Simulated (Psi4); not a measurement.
# N2H4 (hydrazine) at mPW1B95/LANL2DZ (Cartesian functions)

Aim: the electrostatic solvation energy at fixed shape (C-PCM, benzene) of N2H4 (hydrazine) at mPW1B95/LANL2DZ (Cartesian functions), from 2 runs. 

The results are computed with Psi4 1.11.

1 further run of the same task is left out (set aside as unsound or not needed).

## Step 1: The structure to begin with

N2H4 has 6 atoms, charge 0, and is taken as a singlet. As SMILES, `NN`. Geometry: relaxed at PBE0-D4/def2-TZVP. This is one conformer, not always the lowest.

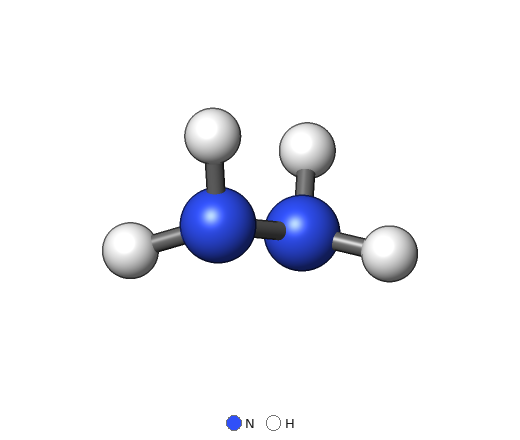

The structure, seen from a chosen angle (nitrogen blue, hydrogen white).

## Step 2: Energy and one-electron properties at mPW1B95/LANL2DZ (Cartesian functions)

run.py

```python
import psi4

psi4.set_memory('1600 MB')
psi4.set_num_threads(1)
psi4.set_output_file('h4n2.out', False)

m = psi4.geometry("""
0 1
N     -0.135100    -0.701700     0.195900
N      0.447300     0.583800     0.089900
H     -1.076200    -0.737600    -0.180500
H      0.438700    -1.352200    -0.322700
H      0.103900     1.104700    -0.709700
H      0.221500     1.102900     0.927100
symmetry c1
""")

psi4.set_options(dict(basis='LANL2DZ', scf_type='direct'))

result, w = psi4.energy('mpw1b95', molecule=m, return_wfn=True)
psi4.oeprop(w, 'MAYER_INDICES', 'QUADRUPOLE', 'LOWDIN_CHARGES', 'DIPOLE', 'MULLIKEN_CHARGES', title='MPW1B95')
print('E =', round(result, 9))
```

Run with:

```sh
$ python run.py
```

h4n2.out:

```text
[...]
  Running in c1 symmetry.
[...]
  Nuclear repulsion =   41.833711016275608
[...]
  Multiplicity = 1
[...]
  Nalpha       = 9
  Nbeta        = 9
[...]
    Number of basis functions: 26
[...]
   @DF-RKS iter   1:  -111.58553690427627   -1.42119e-01   2.39346e-02 ADIIS/DIIS
[...]
   @RKS iter   8:  -111.78348697891445   -1.54677e-09   1.84633e-07 DIIS
[...]
    Orbital Energies [Eh]
    ---------------------
    Doubly Occupied:
       1A    -14.495709     2A    -14.495530     3A     -1.000310
       4A     -0.787326     5A     -0.529719     6A     -0.516184
       7A     -0.478598     8A     -0.261263     9A     -0.258731
[...]
  @RKS Final Energy:  -111.78348697891445
   => Energetics <=
    Nuclear Repulsion Energy =             41.8337110162756076
    One-Electron Energy =                -233.8097955423492067
    Two-Electron Energy =                  90.9324368673767367
    DFT Exchange-Correlation Energy =     -10.7398393202175892
    Empirical Dispersion Energy =           0.0000000000000000
    VV10 Nonlocal Energy =                  0.0000000000000000
    Total Energy =                       -111.7834869789144534
[...]
 Multipole Moments:
 ------------------------------------------------------------------------------------
     Multipole            Electronic (a.u.)      Nuclear  (a.u.)        Total (a.u.)
 ------------------------------------------------------------------------------------
 L = 1.  Multiply by 2.5417464519 to convert [e a0] to [Debye]
 Dipole X            :          0.0350460           -0.7676393           -0.7325933
 Dipole Y            :         -0.0132284            0.2898422            0.2766139
 Dipole Z            :          0.0320820           -0.7028019           -0.6707199
 Magnitude           :                                                    1.0310544
 L = 2.  Multiply by 1.3450342976 to convert [e a0^2] to [Debye ang]
 Quadrupole XX       :        -20.3483797            9.8312684          -10.5171113
 Quadrupole XY       :        -12.1578461           11.1466120           -1.0112341
[...]
  Mulliken Charges: (a.u.)
   Center  Symbol    Alpha    Beta     Spin     Total
       1     N     3.77847  3.77847  0.00000 -0.55694
       2     N     3.77848  3.77848  0.00000 -0.55695
       3     H     0.37054  0.37054  0.00000  0.25892
       4     H     0.35099  0.35099  0.00000  0.29802
       5     H     0.37054  0.37054  0.00000  0.25892
       6     H     0.35099  0.35099  0.00000  0.29803
   Total alpha =  9.00000, Total beta =  9.00000, Total charge = -0.00000
  Lowdin Charges: (a.u.)
   Center  Symbol    Alpha    Beta     Spin     Total
[...]
```

Standard output:

```text
E = -111.783486979
```

Wall time 6 s (1 thread of Intel Xeon Platinum 8259CL at 2.50GHz (Skylake/Cascade Lake), shared host); peak memory 0.46 GiB.

Atomic charges (e):

```tsv
atom	Löwdin	Mulliken
N1	-0.399	-0.557
N2	-0.399	-0.557
H3	+0.186	+0.259
H4	+0.213	+0.298
H5	+0.186	+0.259
H6	+0.213	+0.298
```

## Step 3: Energy and one-electron properties at mPW1B95/LANL2DZ (Cartesian functions, C-PCM benzene)

h4n2.xyz

```xyz
6
H4N2
N     -0.135100    -0.701700     0.195900
N      0.447300     0.583800     0.089900
H     -1.076200    -0.737600    -0.180500
H      0.438700    -1.352200    -0.322700
H      0.103900     1.104700    -0.709700
H      0.221500     1.102900     0.927100
```

job.py

```python
import psi4

psi4.set_memory(1600000000)
psi4.set_num_threads(1)
psi4.set_output_file('h4n2.out', False)

with open('h4n2.xyz') as f:
    atoms = ''.join(f.readlines()[2:])
molecule = psi4.geometry('0 1\n' + atoms + 'symmetry c1')

options = {'basis': 'LANL2DZ', 'scf_type': 'direct', 'pcm': True}
psi4.set_options(options)
psi4.pcm_helper("""
  Units = Angstrom
  Medium {
    SolverType = CPCM
    Solvent = Benzene
  }
  Cavity {
    Type = GePol
    RadiiSet = UFF
    Scaling = False
    Area = 0.4
    Mode = Implicit
  }
""")

e_tot, wfn = psi4.energy("MPW1B95", molecule=molecule, return_wfn=True)
psi4.oeprop(wfn, "MAYER_INDICES", "QUADRUPOLE", "LOWDIN_CHARGES", "DIPOLE", "MULLIKEN_CHARGES", title="MPW1B95")
print(f'MPW1B95 energy: {e_tot:.10f} Eh')
```

Run with:

```sh
$ python job.py
```

h4n2.out:

```text
[...]
  Running in c1 symmetry.
[...]
  Nuclear repulsion =   41.833711016275608
[...]
  Multiplicity = 1
[...]
  Nalpha       = 9
  Nbeta        = 9
[...]
    Number of basis functions: 26
[...]
   @DF-RKS iter   1:  -111.60037623945337   -1.56889e-01   2.36032e-02 DIIS/ADIIS
[...]
   @RKS iter   8:  -111.79173133729456   -1.57132e-09   1.83866e-07 DIIS
[...]
    Orbital Energies [Eh]
    ---------------------
    Doubly Occupied:
       1A    -14.496173     2A    -14.495995     3A     -0.999545
       4A     -0.785931     5A     -0.529180     6A     -0.515800
       7A     -0.478607     8A     -0.265877     9A     -0.263605
[...]
  @RKS Final Energy:  -111.79173133729456
   => Energetics <=
    Nuclear Repulsion Energy =             41.8337110162756076
    One-Electron Energy =                -233.8525377258711160
    Two-Electron Energy =                  90.9759262751237543
    DFT Exchange-Correlation Energy =     -10.7401228286381620
    Empirical Dispersion Energy =           0.0000000000000000
    VV10 Nonlocal Energy =                  0.0000000000000000
    PCM Polarization Energy =              -0.0087080741846403
    Total Energy =                       -111.7917313372945642
[...]
 Multipole Moments:
 ------------------------------------------------------------------------------------
     Multipole            Electronic (a.u.)      Nuclear  (a.u.)        Total (a.u.)
 ------------------------------------------------------------------------------------
 L = 1.  Multiply by 2.5417464519 to convert [e a0] to [Debye]
 Dipole X            :         -0.0283543           -0.7676393           -0.7959937
 Dipole Y            :          0.0107093            0.2898422            0.3005515
 Dipole Z            :         -0.0259640           -0.7028019           -0.7287659
 Magnitude           :                                                    1.1202843
 L = 2.  Multiply by 1.3450342976 to convert [e a0^2] to [Debye ang]
 Quadrupole XX       :        -20.3274096            9.8312684          -10.4961412
 Quadrupole XY       :        -12.1754326           11.1466120           -1.0288206
[...]
  Mulliken Charges: (a.u.)
   Center  Symbol    Alpha    Beta     Spin     Total
       1     N     3.79637  3.79637  0.00000 -0.59274
       2     N     3.79637  3.79637  0.00000 -0.59275
       3     H     0.35830  0.35830  0.00000  0.28340
       4     H     0.34533  0.34533  0.00000  0.30933
       5     H     0.35830  0.35830  0.00000  0.28341
       6     H     0.34533  0.34533  0.00000  0.30933
   Total alpha =  9.00000, Total beta =  9.00000, Total charge = -0.00000
  Lowdin Charges: (a.u.)
   Center  Symbol    Alpha    Beta     Spin     Total
[...]
```

The script printed:

```text
MPW1B95 energy: -111.7917313373 Eh
```

It took 6.9 s on 1 thread of Intel Xeon Platinum 8259CL at 2.50GHz (Skylake/Cascade Lake), shared host; peak memory 0.47 GiB.

Atomic charges (e):

```tsv
atom	Löwdin	Mulliken
N1	-0.417	-0.593
N2	-0.417	-0.593
H3	+0.199	+0.283
H4	+0.218	+0.309
H5	+0.199	+0.283
H6	+0.218	+0.309
```

## Step 4: Summary of results

At mPW1B95/LANL2DZ (Cartesian functions):

| quantity | value |
| --- | --- |
| gas phase: total energy | -111.78349 Eh |
| gas phase: dipole moment | 2.62 D |
| gas phase: HOMO energy | -7.04 eV |
| gas phase: LUMO energy | 3.16 eV |
| gas phase: HOMO–LUMO gap | 10.20 eV |
| C-PCM, benzene: total energy | -111.79173 Eh |
| C-PCM, benzene: dipole moment | 2.85 D |
| C-PCM, benzene: HOMO energy | -7.17 eV |
| C-PCM, benzene: LUMO energy | 3.32 eV |
| C-PCM, benzene: HOMO–LUMO gap | 10.50 eV |
| C-PCM, benzene: solvent term in the energy | -22.9 kJ/mol |
| energy change from gas to solvent at fixed shape | -0.224 eV |

What this shows: The solvent model (C-PCM, benzene) lowers the energy by 0.22 eV (−21.6 kJ/mol) at the same shape. It holds the electrostatic part alone, without cavity or dispersion terms. Mulliken charges (C-PCM, benzene) run from -0.59 on N2 to +0.31 on H4; they depend strongly on the basis.
